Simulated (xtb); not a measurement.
## Run report: Si5H12 (charge +1), energy and gradient calculation

Si5H12 (Si(SiH3)4), charge +1, multiplicity 2, computed with GFN0-xTB (xtb 6.7.1).

The geometry is that of the parent species in another charge or spin state. The geometry comes from this level: GFN2-xTB.

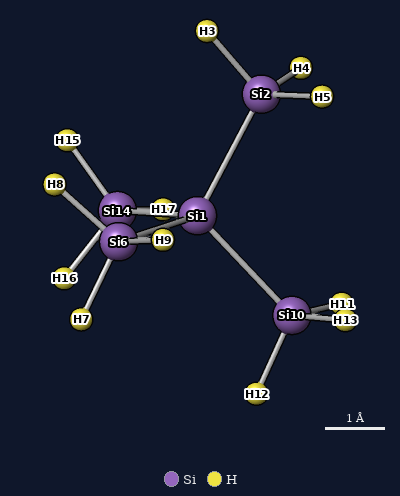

Figure 1. The structure as given in the input (ball-and-stick view, seen at a tilt; atoms are numbered from 1 in the order of the input). Bond lengths as drawn: H–Si 1.46 Å and Si–Si 2.34 to 2.35 Å.

Input (struc.xyz):
```
17
Si(SiH3)4
Si     0.00032     0.00546    -0.00164
Si    -0.00506    -0.01274     2.34444
H      0.85724    -1.05953     2.89783
H     -1.34107    -0.24483     2.89865
H      0.46350     1.25121     2.91746
Si     2.20943     0.00764    -0.78538
H      2.28209     0.11216    -2.24448
H      2.92612    -1.21799    -0.42471
H      2.99869     1.11981    -0.25241
Si    -1.11334     1.92235    -0.76472
H     -2.51503     1.95988    -0.34099
H     -1.12228     2.02399    -2.22579
H     -0.50112     3.15787    -0.27037
Si    -1.09082    -1.91222    -0.79513
H     -0.60557    -3.13461    -0.15018
H     -0.90596    -2.10593    -2.23515
H     -2.53715    -1.87251    -0.56743
```

Command:
```bash
xtb struc.xyz --gfn 0 --chrg 1 -u 1 --grad > struc.out
```

The program's output:
```
* xtb version 6.7.1
   ID    Z sym.   atoms
    1   14 Si     1, 2, 6, 10, 14
    2    1 H      3-5, 7-9, 11-13, 15-17

           -------------------------------------------------
          |                Calculation Setup                |
           -------------------------------------------------

          program call               : xtb struc.xyz --gfn 0 --chrg 1 -u 1 --grad
          coordinate file            : struc.xyz
          omp threads                :                     1

           -------------------------------------------------
          |                 G F N 0 - x T B                 |
           -------------------------------------------------

      * Hamiltonian:
        H0-scaling (s, p, d)           2.000000    2.486800    2.270000
        zeta-weighting                 1.000000
      * Dispersion:
        s8                             2.850000
        a1                             0.800000
        a2                             4.600000
        s9                             0.000000
      * Repulsion:
        kExp                           1.500000
        rExp                           1.000000
      * Coulomb:
        alpha                          0.000000
        third order                    atomic
        anisotropic                    false
      * Polar bond correction:
        rad-shift                      0.053700
        strength                      -0.012900
        en-exp                         3.484700
        en-scale                       0.509700

          ...................................................
          :                      SETUP                      :
          :.................................................:
          :  # basis functions                  74          :
          :  # atomic orbitals                  69          :
          :  # shells                           39          :
          :  # electrons                        31          :
          :  electronic temp.          300.0000000     K    :
          :  accuracy                    1.0000000          :
          :  -> integral cutoff          0.2500000E+02      :
          :  -> integral neglect         0.1000000E-07      :
          ...................................................
  Checking positiv definite overlap ...  done.

         #    Occupation            Energy/Eh            Energy/eV
      -------------------------------------------------------------
         1        2.0000           -0.6563179             -17.8593
       ...           ...                  ...                  ...
        10        2.0000           -0.4743770             -12.9085
        11        2.0000           -0.4738985             -12.8954
        12        2.0000           -0.4738176             -12.8932
        13        2.0000           -0.4736714             -12.8893
        14        1.6987           -0.3636231              -9.8947
        15        1.6598           -0.3634538              -9.8901
        16        1.6415           -0.3633771              -9.8880 (HOMO)
        17                         -0.2666664              -7.2564 (LUMO)
        18                         -0.2664211              -7.2497
        19                         -0.2662723              -7.2456
        20                         -0.2595917              -7.0639
        21                         -0.2594692              -7.0605
       ...                                ...                  ...
        69                          1.5469481              42.0946
      -------------------------------------------------------------
                  HL-Gap            0.0967107 Eh            2.6316 eV
             Fermi-level            0.0000000 Eh            0.0000 eV

 EHT (total)                   0 d,  0 h,  0 min,  0.008 sec
 EHT setup                      ...        0 min,  0.000 sec (  1.319%)
 Coordination number            ...        0 min,  0.000 sec (  0.480%)
 EEQ model density              ...        0 min,  0.000 sec (  0.600%)
 D4 Dispersion                  ...        0 min,  0.000 sec (  1.584%)
 Integral evaluation            ...        0 min,  0.003 sec ( 33.113%)
 Cholesky factorization         ...        0 min,  0.000 sec (  0.550%)
 Zeroth order Hamiltonian       ...        0 min,  0.001 sec (  8.443%)
 Gradient calculation           ...        0 min,  0.004 sec ( 51.002%)

         :::::::::::::::::::::::::::::::::::::::::::::::::::::
         ::                     SUMMARY                     ::
         :::::::::::::::::::::::::::::::::::::::::::::::::::::
         :: total energy             -14.121980456635 Eh    ::
         :: gradient norm              0.006633323833 Eh/a0 ::
         :: HOMO-LUMO gap              2.631631038507 eV    ::
         ::.................................................::
         :: H0 energy                -15.493753746229 Eh    ::
         :: repulsion energy           0.168899972871 Eh    ::
         :: electrostat energy         1.208219823654 Eh    ::
         :: -> Gsolv                   0.000000000000 Eh    ::
         ::    -> Gsasa                0.000000000000 Eh    ::
         ::    -> Gshift               0.000000000000 Eh    ::
         :: dispersion energy         -0.005346506932 Eh    ::
         :: short-range corr.          0.000000000000 Eh    ::
         :: add. restraining           0.000000000000 Eh    ::
         :: total charge               1.000000000000 e     ::
         :::::::::::::::::::::::::::::::::::::::::::::::::::::

           -------------------------------------------------
          |                Property Printout                |
           -------------------------------------------------

    * Orbital Energies and Occupations

         #    Occupation            Energy/Eh            Energy/eV
      -------------------------------------------------------------
         1        2.0000           -0.6563179             -17.8593
       ...           ...                  ...                  ...
         4        2.0000           -0.6222601             -16.9326
         5        2.0000           -0.5160853             -14.0434
         6        2.0000           -0.4758982             -12.9499
         7        2.0000           -0.4758315             -12.9480
         8        2.0000           -0.4757326             -12.9453
         9        2.0000           -0.4746693             -12.9164
        10        2.0000           -0.4743770             -12.9085
        11        2.0000           -0.4738985             -12.8954
        12        2.0000           -0.4738176             -12.8932
        13        2.0000           -0.4736714             -12.8893
        14        1.6987           -0.3636231              -9.8947
        15        1.6598           -0.3634538              -9.8901
        16        1.6415           -0.3633771              -9.8880 (HOMO)
        17                         -0.2666664              -7.2564 (LUMO)
        18                         -0.2664211              -7.2497
        19                         -0.2662723              -7.2456
        20                         -0.2595917              -7.0639
        21                         -0.2594692              -7.0605
        22                         -0.2352414              -6.4012
        23                         -0.2282875              -6.2120
        24                         -0.2263403              -6.1590
        25                         -0.2254839              -6.1357
        26                         -0.2190947              -5.9619
        27                         -0.2181130              -5.9352
       ...                                ...                  ...
        69                          1.5469481              42.0946
      -------------------------------------------------------------
                  HL-Gap            0.0967107 Eh            2.6316 eV
             Fermi-level            0.0000000 Eh            0.0000 eV

     #   Z          covCN         q      C6AA      α(0)
     1  14 Si       3.725     0.113   151.440    22.739
     2  14 Si       3.685     0.370   141.970    22.031
     3   1 H        0.918    -0.050     4.082     3.160
     4   1 H        0.918    -0.050     4.086     3.161
     5   1 H        0.918    -0.049     4.079     3.159
     6  14 Si       3.686     0.371   141.964    22.030
     7   1 H        0.918    -0.050     4.083     3.160
     8   1 H        0.918    -0.050     4.089     3.163
     9   1 H        0.918    -0.049     4.078     3.158
    10  14 Si       3.685     0.370   141.967    22.030
    11   1 H        0.918    -0.050     4.082     3.160
    12   1 H        0.918    -0.049     4.078     3.159
    13   1 H        0.918    -0.049     4.081     3.160
    14  14 Si       3.685     0.370   141.968    22.030
    15   1 H        0.918    -0.050     4.089     3.163
    16   1 H        0.918    -0.050     4.085     3.161
    17   1 H        0.918    -0.049     4.077     3.158

 Mol. C6AA /au·bohr⁶  :       7054.352483
 Mol. C8AA /au·bohr⁸  :     348719.308873
 Mol. α(0) /au        :        148.780244

Wiberg/Mayer (AO) data.
largest (>0.10) Wiberg bond orders for each atom

 ---------------------------------------------------------------------------
     #   Z sym  total        # sym  WBO       # sym  WBO       # sym  WBO
 ---------------------------------------------------------------------------
     1  14 Si   3.430 --    10 Si   0.768     6 Si   0.764    14 Si   0.759
                             2 Si   0.759
     2  14 Si   3.568 --     4 H    0.860     5 H    0.860     3 H    0.860
                             1 Si   0.759
     3   1 H    0.906 --     2 Si   0.860
     4   1 H    0.906 --     2 Si   0.860
     5   1 H    0.906 --     2 Si   0.860
     6  14 Si   3.574 --     9 H    0.861     7 H    0.860     8 H    0.860
                             1 Si   0.764
     7   1 H    0.906 --     6 Si   0.860
     8   1 H    0.906 --     6 Si   0.860
     9   1 H    0.906 --     6 Si   0.861
    10  14 Si   3.579 --    12 H    0.861    11 H    0.861    13 H    0.860
                             1 Si   0.768
    11   1 H    0.906 --    10 Si   0.861
    12   1 H    0.906 --    10 Si   0.861
    13   1 H    0.906 --    10 Si   0.860
    14  14 Si   3.568 --    16 H    0.860    17 H    0.860    15 H    0.860
                             1 Si   0.759
    15   1 H    0.906 --    14 Si   0.860
    16   1 H    0.906 --    14 Si   0.860
    17   1 H    0.906 --    14 Si   0.860
 ---------------------------------------------------------------------------

Topologies differ in total number of bonds
Writing topology from bond orders to xtbtopo.mol

 dipole moment from electron density (au)
     X       Y       Z
   0.0027  -0.0068   0.0099  total (Debye):    0.031

           -------------------------------------------------
          | TOTAL ENERGY              -14.121980456635 Eh   |
          | GRADIENT NORM               0.006633323833 Eh/α |
          | HOMO-LUMO GAP               2.631631038507 eV   |
           -------------------------------------------------

------------------------------------------------------------------------
------------------------------------------------------------------------
 total:
 *  cpu-time:     0 d,  0 h,  0 min,  0.020 sec
 * ratio c/w:     1.000 speedup
 SCF:
 *  cpu-time:     0 d,  0 h,  0 min,  0.008 sec
 * ratio c/w:     1.000 speedup
```

Standard error:
```
normal termination of xtb
```

Key numbers:

```json
{"quantity": "outcome", "value": "converged"}
{"quantity": "electrons treated", "value": "31"}
{"quantity": "total energy", "value": "−14.121980 hartree"}
{"quantity": "dispersion energy", "value": "−0.005347 hartree"}
{"quantity": "basis functions", "value": "74"}
{"quantity": "largest force", "value": "0.098 eV/Å"}
{"quantity": "hardware", "value": "1 thread of Intel Xeon @ 2.90GHz (Ice Lake), 64 GiB of memory available, shared host"}
{"quantity": "peak memory", "value": "0.071 GiB"}
```
